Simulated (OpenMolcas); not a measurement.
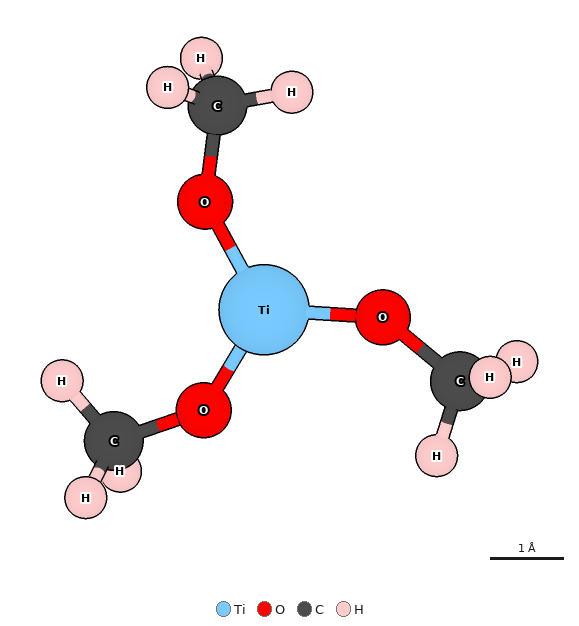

The structure as given in the input (ball-and-stick view, seen at a tilt). Sticks mark near contacts. Bond lengths as drawn: C–H 1.10 Å, C–O 1.39 to 1.40 Å and O–Ti 1.71 Å.

Single-point calculation of C3H9O3Ti (part 1 of 4)

C3H9O3Ti (Ti(OMe)3), multiplicity 2, SMILES C[O][Ti]([O]C)[O]C, computed with NEVPT2/ANO-RCC-VDZP, DKH2 (OpenMolcas 26.06).

The geometry comes from this level: GFN2-xTB.

### Output
```
--- Start Module: gateway ---

                                              &GATEWAY

                       available to each process: 1.9 GB of memory, 1 thread

++    Symmetry information:
      ---------------------

                    Character Table for C1

                             E
                    a        1  x, y, xy, Rz, z, xz, Ry, yz, Rx, I
--

++    Basis set information:
      ----------------------

      Basis set label: TI.ANO-RCC...5S4P2D1F.

      Electronic valence basis set:
      ------------------
      Associated Effective Charge  22.000000 au
      Associated Actual Charge     22.000000 au
      Nuclear Model: Point charge

      Shell  nPrim  nBasis  Cartesian Spherical Contaminant
         s      21       5        X
         p      15       4        X
         d      10       2                 X
         f       6       1                 X

      Basis set label: O.ANO-RCC...3S2P1D.

      Electronic valence basis set:
      ------------------
      Associated Effective Charge   8.000000 au
      Associated Actual Charge      8.000000 au
      Nuclear Model: Point charge

      Shell  nPrim  nBasis  Cartesian Spherical Contaminant
         s      14       3        X
         p       9       2        X
         d       4       1                 X

      Basis set label: C.ANO-RCC...3S2P1D.

      Electronic valence basis set:
      ------------------
      Associated Effective Charge   6.000000 au
      Associated Actual Charge      6.000000 au
      Nuclear Model: Point charge

      Shell  nPrim  nBasis  Cartesian Spherical Contaminant
         s      14       3        X
         p       9       2        X
         d       4       1                 X

      Basis set label: H.ANO-RCC...2S1P.

      Electronic valence basis set:
      ------------------
      Associated Effective Charge   1.000000 au
      Associated Actual Charge      1.000000 au
      Nuclear Model: Point charge

      Shell  nPrim  nBasis  Cartesian Spherical Contaminant
         s       8       2        X
         p       4       1        X

      Basis set label: O.ANO-RCC...3S2P1D.

      Electronic valence basis set:
      ------------------
      Associated Effective Charge   8.000000 au
      Associated Actual Charge      8.000000 au
      Nuclear Model: Point charge

      Shell  nPrim  nBasis  Cartesian Spherical Contaminant
         s      14       3        X
         p       9       2        X
         d       4       1                 X

      Basis set label: C.ANO-RCC...3S2P1D.

      Electronic valence basis set:
      ------------------
      Associated Effective Charge   6.000000 au
      Associated Actual Charge      6.000000 au
      Nuclear Model: Point charge

      Shell  nPrim  nBasis  Cartesian Spherical Contaminant
         s      14       3        X
         p       9       2        X
         d       4       1                 X

      Basis set label: H.ANO-RCC...2S1P.

      Electronic valence basis set:
      ------------------
      Associated Effective Charge   1.000000 au
      Associated Actual Charge      1.000000 au
      Nuclear Model: Point charge

      Shell  nPrim  nBasis  Cartesian Spherical Contaminant
         s       8       2        X
         p       4       1        X

      Basis set label: O.ANO-RCC...3S2P1D.

      Electronic valence basis set:
      ------------------
      Associated Effective Charge   8.000000 au
      Associated Actual Charge      8.000000 au
      Nuclear Model: Point charge

      Shell  nPrim  nBasis  Cartesian Spherical Contaminant
         s      14       3        X
         p       9       2        X
         d       4       1                 X

      Basis set label: C.ANO-RCC...3S2P1D.

      Electronic valence basis set:
      ------------------
      Associated Effective Charge   6.000000 au
      Associated Actual Charge      6.000000 au
      Nuclear Model: Point charge

      Shell  nPrim  nBasis  Cartesian Spherical Contaminant
         s      14       3        X
         p       9       2        X
         d       4       1                 X

      Basis set label: H.ANO-RCC...2S1P.

      Electronic valence basis set:
      ------------------
      Associated Effective Charge   1.000000 au
      Associated Actual Charge      1.000000 au
      Nuclear Model: Point charge

      Shell  nPrim  nBasis  Cartesian Spherical Contaminant
         s       8       2        X
         p       4       1        X
--

++    Molecular structure info:
      -------------------------

                    ************************************************
                    **** Cartesian Coordinates / bohr, angstrom ****
                    ************************************************

     Center  Label                x              y              z                     x              y              z
        1      TI1              0.001191       0.000283       0.027684              0.000630       0.000150       0.014650
        2      O2               2.896704      -0.410845       1.412136              1.532870      -0.217410       0.747270
        3      C3               5.260374       0.729585       1.665000              2.783670       0.386080       0.881080
        4      H4               5.337418       2.518551       0.605430              2.824440       1.332760       0.320380
        5      H5               6.738310      -0.544562       0.949814              3.565760      -0.288170       0.502620
        6      H6               5.646917       1.113842       3.670566              2.988220       0.589420       1.942380
        7      O7              -0.556335       2.614738      -1.793690             -0.294400       1.383660      -0.949180
        8      C8              -2.388935       3.769569      -3.295834             -1.264170       1.994770      -1.744080
        9      H9              -1.688470       3.957786      -5.243574             -0.893500       2.094370      -2.774780
       10      H10             -2.803390       5.670879      -2.565795             -1.483490       3.000900      -1.357760
       11      H11             -4.144906       2.653100      -3.312161             -2.193390       1.403960      -1.752720
       12      O12             -2.327443      -2.203213       0.447298             -1.231630      -1.165890       0.236700
       13      C13             -2.872327      -4.499438       1.621498             -1.519970      -2.381000       0.858060
       14      H14             -1.172745      -5.291932       2.524183             -0.620590      -2.800370       1.335740
       15      H15             -3.589591      -5.854787       0.219605             -1.899530      -3.098220       0.116210
       16      H16             -4.336770      -4.223576       3.067819             -2.294920      -2.235020       1.623420

                    *************************************************
                    **** InterNuclear Distances / bohr, angstrom ****
                    *************************************************

     Atom centers         bohr        angstrom
   16 H16      13 C13     2.076665        1.098924
   15 H15      13 C13     2.077678        1.099460
    5 H5        3 C3      2.078278        1.099777
    6 H6        3 C3      2.078308        1.099793
    9 H9        8 C8      2.078391        1.099837
   10 H10       8 C8
    4 H4        3 C3      2.080630        1.101022
   11 H11       8 C8      2.080914        1.101173
   14 H14      13 C13     2.081217        1.101333
   13 C13      12 O12     2.635962        1.394891
    8 C8        7 O7      2.635999        1.394910
    3 C3        2 O2      2.636561        1.395208
   12 O12       1 TI1     3.233266        1.710971
    7 O7        1 TI1     3.234751        1.711757
    2 O2        1 TI1     3.235697        1.712257
   16 H16      15 H15     3.366222        1.781328
    6 H6        5 H5      3.368076        1.782309
   10 H10       9 H9      3.368715        1.782647
   16 H16      14 H14     3.383487        1.790464
    5 H5        4 H4      3.385812        1.791694
   11 H11      10 H10
    6 H6        4 H4      3.385861        1.791720
   11 H11       9 H9      3.386243        1.791923
   15 H15      14 H14     3.386596        1.792109
   15 H15      12 O12     3.870253        2.048050
   10 H10       7 O7      3.871097        2.048496
   16 H16      12 O12     3.871226        2.048565
    9 H9        7 O7      3.871331        2.048620
    6 H6        2 O2      3.871544        2.048733
    5 H5        2 O2      3.871634        2.048781
   11 H11       7 O7      3.896802        2.062099
   14 H14      12 O12     3.897046        2.062228
    4 H4        2 O2      3.897335        2.062381
    3 C3        1 TI1     5.556230        2.940230
    8 C8        1 TI1     5.564709        2.944717
   13 C13       1 TI1     5.571790        2.948464
    7 O7        2 O2      5.599550        2.963154
   12 O12       7 O7      5.601027        2.963936
   12 O12       2 O2      5.606711        2.966944
--

            Nuclear Potential Energy            480.31987749 au

--- Stop Module: gateway /rc=_RC_ALL_IS_WELL_ ---
--- Module gateway spent 3 seconds ---

--- Start Module: seward ---

                                              &SEWARD

                       available to each process: 1.9 GB of memory, 1 thread

               SEWARD will generate:
                  Multipole Moment integrals up to order  2
                  Kinetic Energy integrals
                  Nuclear Attraction integrals (point charge)
                  One-Electron Hamiltonian integrals
                  Velocity integrals
                  Relativistic Douglas-Kroll-Hess integrals:
                    - Parametrization         : EXP
                    - DKH order of Hamiltonian: 2
                    - DKH order of Properties : 0
                         - multipole moment operators
                         - electric potential operators
                         - contact operators
                  Orbital angular momentum around (  0.0017   0.0001   0.0155 )
                  Velocity quadrupole around (  0.0017   0.0001   0.0155 )
                  Atomic mean-field integrals
                  RI decomposed two-electron repulsion integrals stored Cholesky style
                   - acCD auxiliary basis
                   - CD Threshold:   1.00E-04

                   Integrals are discarded if absolute value <: 1.00E-14
                   Integral cutoff threshold is set to       <: 1.00E-16

            Nuclear Potential Energy            480.31987749 au

      Basis set specifications :
      Symmetry species         a
      Basis functions          163

--- Stop Module: seward /rc=_RC_ALL_IS_WELL_ ---
--- Module seward spent 10 seconds ---

--- Start Module: rasscf ---

                                              &RASSCF

                       available to each process: 1.9 GB of memory, 1 thread

      Header of the ONEINT file:
      --------------------------

      OrdInt status: non-squared

      Cartesian coordinates in angstrom:
      -----------------------------------------------------
      No.  Label        X            Y            Z
      -----------------------------------------------------
       1   TI1        0.00063000   0.00015000   0.01465000
       2   O2         1.53287000  -0.21741000   0.74727000
       3   C3         2.78367000   0.38608000   0.88108000
       4   H4         2.82444000   1.33276000   0.32038000
       5   H5         3.56576000  -0.28817000   0.50262000
       6   H6         2.98822000   0.58942000   1.94238000
       7   O7        -0.29440000   1.38366000  -0.94918000
       8   C8        -1.26417000   1.99477000  -1.74408000
       9   H9        -0.89350000   2.09437000  -2.77478000
      10   H10       -1.48349000   3.00090000  -1.35776000
      11   H11       -2.19339000   1.40396000  -1.75272000
      12   O12       -1.23163000  -1.16589000   0.23670000
      13   C13       -1.51997000  -2.38100000   0.85806000
      14   H14       -0.62059000  -2.80037000   1.33574000
      15   H15       -1.89953000  -3.09822000   0.11621000
      16   H16       -2.29492000  -2.23502000   1.62342000
      -----------------------------------------------------
      Nuclear repulsion energy =  480.31987749

++    Wave function specifications:
      -----------------------------

      Number of closed shell electrons          72
      Number of electrons in active shells       1
      Max number of holes in RAS1 space          0
      Max nr of electrons in RAS3 space          0
      Number of inactive orbitals               36
      Number of active orbitals                  8
      Number of secondary orbitals             119
      Spin quantum number                      0.5
      State symmetry                             1
--

++    Orbital specifications:
      -----------------------

      Symmetry species                           1
                                                 a
      Frozen orbitals                            0
      Inactive orbitals                         36
      Active orbitals                            8
      RAS1 orbitals                              0
      RAS2 orbitals                              8
      RAS3 orbitals                              0
      Secondary orbitals                       119
      Deleted orbitals                           0
      Number of basis functions                163
--

++    CI expansion specifications:
      ----------------------------

      Number of CSFs                             8
      Number of determinants                     8
      Number of root(s) required                 1
      Root chosen for geometry opt.              1
      CI root used                               1

      highest root included in the CI            1
      max. size of the explicit Hamiltonian      8
--

++    Optimization specifications:
      ----------------------------

      RASSCF algorithm: LK RI/DF
      Maximum number of macro iterations       200
      Maximum number of SX iterations          100
      Threshold for RASSCF energy            1.000E-08
      Threshold for max MO rotation          1.000E-01
      Threshold for max BLB element          1.000E-04
      Level shift parameter                  5.000E-01
      Make Quasi-Newton update
--

      The MO-coefficients are taken from the file:
      step2.RasOrb
      Title: RASSCF average (pseudo-natural) orbitals

      Total molecular charge    0.00

      ************************************************************************************************************************
      *                                            Wave function control section                                             *
      ************************************************************************************************************************

                                         RASSCF iterations: Energy and convergence statistics
                                         ----------------------------------------------------

          iter iter root      energy       change     param      element    value   shift minimum  type update hh:mm:ss
 Nr of preliminary CI iterations:   1
      Total energies have been shifted. Add                -1000.00 au
        1   1   21    1  -196.61487772    0.00E+00   1.24E-02   14 150 1  3.23E-02*  0.35   0.00    SX    NO    0:00:02
        2   1   20    1  -196.62186292   -6.99E-03*  8.28E-02   15 106 1  1.37E-02*  0.31   0.00    SX    NO    0:00:01
        3   1   20    1  -196.62302803   -1.17E-03* -1.18E-02   15 106 1 -9.51E-03*  0.32   0.00    SX    NO    0:00:01
        4   1   19    1  -196.62345175   -4.24E-04* -1.75E-02   15 106 1  3.06E-03*  0.31   0.00    SX    NO    0:00:01
        5   1   19    1  -196.62352265   -7.09E-05* -6.46E-03   15 106 1 -2.57E-03*  0.31   1.07    QN   YES    0:00:01
        6   1   16    1  -196.62355676   -3.41E-05* -1.69E-03   15 106 1 -6.56E-04*  0.31   1.34    QN   YES    0:00:01
        7   1   13    1  -196.62356142   -4.66E-06*  3.01E-04   15 106 1 -2.90E-04*  0.31   1.04    QN   YES    0:00:01
        8   1   12    1  -196.62356203   -6.12E-07* -1.18E-04   23  40 1 -1.01E-04*  0.31   1.15    QN   YES    0:00:01
        9   1   11    1  -196.62356215   -1.15E-07* -1.11E-04   31  40 1 -3.36E-05   0.31   1.31    QN   YES    0:00:01
       10   1    9    1  -196.62356217   -1.64E-08*  1.25E-05   15 106 1  1.46E-05   0.31   1.13    QN   YES    0:00:01
       11   1    7    1  -196.62356217   -1.32E-09  -9.68E-06   28  40 1 -6.44E-06   0.31   2.50    QN   YES    0:00:01
      Convergence after 11 iterations
       12   1    7    1  -196.62356217   -9.25E-10  -9.68E-06   29  39 1 -1.52E-06   0.31   2.50    QN   YES    0:00:01

      ************************************************************************************************************************
                                                      Wave function printout:
                       occupation of active orbitals, and spin coupling of open shells (u,d: Spin up or down)
      ************************************************************************************************************************

      Note: transformation to natural orbitals
      has been made, which may change the order of the CSFs.

      printout of CI-coefficients larger than  0.05 for root  1
      energy=   -1196.623562
      conf/sym  11111111     Coeff  Weight
             1  u0000000   1.00000 1.00000

      Natural orbitals and occupation numbers for root  1
      sym 1:   1.000000   0.000000   0.000000   0.000000   0.000000   0.000000   0.000000   0.000000

      ************************************************************************************************************************
      *                                                    Final results                                                     *
      ************************************************************************************************************************

++    Final optimization conditions:
      ------------------------------

      Average CI energy                           -1196.62356217
      RASSCF energy for state  1                  -1196.62356217
      Super-CI energy                                -0.00000000
      RASSCF energy change                           -0.00000000
      Max change in MO coefficients              -1.434E-05
      Max non-diagonal density matrix element    -9.679E-06
      Maximum BLB matrix element                 -1.525E-06
      (orbital pair  29,  39 in symmetry   1)
      Norm of electronic gradient            1.078E-05
--
```

Run time: the OpenMolcas run behind this (16 atoms in its input) needed 38 s of wall time on one thread of Arm Neoverse V2. The command was `pymolcas step8.inp > step8.log`. The host was shared with other jobs.
